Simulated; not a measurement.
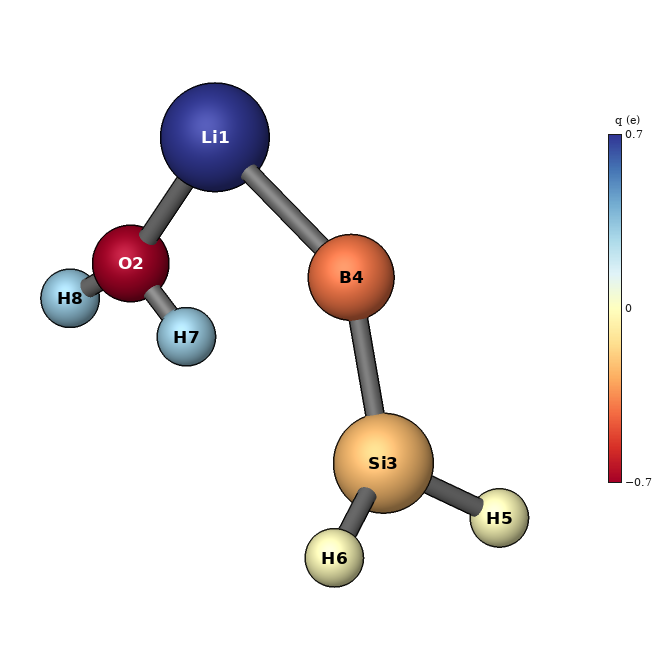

Atoms are coloured by their Mulliken charges. The geometry was computed by an optimisation with PBE0-D4/def2-TZVP. No frequency run is at hand to confirm it as a minimum. Method: RKS PBE0-D4/def2-TZVP.

Which atom carries the highest charge (most positive or least negative)?

Answer. Li1 (0.69 e).

And the lowest?

Answer. O2 (−0.69 e).

List the Mulliken charges.

```json
{"atom": "Li1", "value (e)": "0.69"}
{"atom": "O2", "value (e)": "−0.69"}
{"atom": "Si3", "value (e)": "−0.23"}
{"atom": "B4", "value (e)": "−0.39"}
{"atom": "H5", "value (e)": "−0.01"}
{"atom": "H6", "value (e)": "−0.01"}
{"atom": "H7", "value (e)": "0.32"}
{"atom": "H8", "value (e)": "0.33"}
```

Mulliken values depend strongly on the basis set and can even reverse the polarity of a bond.

Time and hardware: the PBE0-D4/def2-TZVP run behind this (8 atoms in its input) took 55 s on 2 threads of Arm Neoverse V2. The host was shared, so the time is rough. The program was a development build.
